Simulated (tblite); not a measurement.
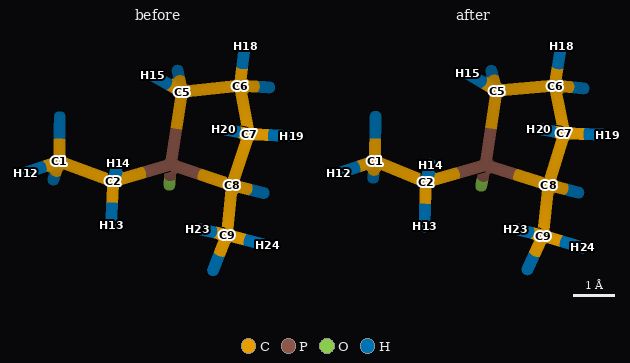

The structure of C$_{7}$H$_{15}$OP before (left) and after (right) a relaxation, at one scale.

A stick model, seen at a tilt.

All numbers below come from tblite 0.8.0, GFN2-xTB geometry optimisation, gas phase. 

**Describe what moved and what it gained.**

The largest move after the best rigid fit is that of an H atom, 0.14 Å. By element the largest moves are H 0.14 Å, O 0.10 Å, C 0.09 Å, P 0.02 Å. Some distances before and after: C–P 1.773 → 1.844 Å, C–P 1.811 → 1.852 Å, O–P 1.505 → 1.468 Å, C–H 1.108 → 1.088 Å. Among the angles between lasting bonds that change: C–C–P 113.2° → 108.3°, C–C–H 108.3° → 111.5°, P–C–H 110.0° → 107.1°. Over 48 geometry steps the energy falls by 4.10 kcal/mol. Cost: 0.34 s on 1 thread of Arm Neoverse V2, on a shared host.
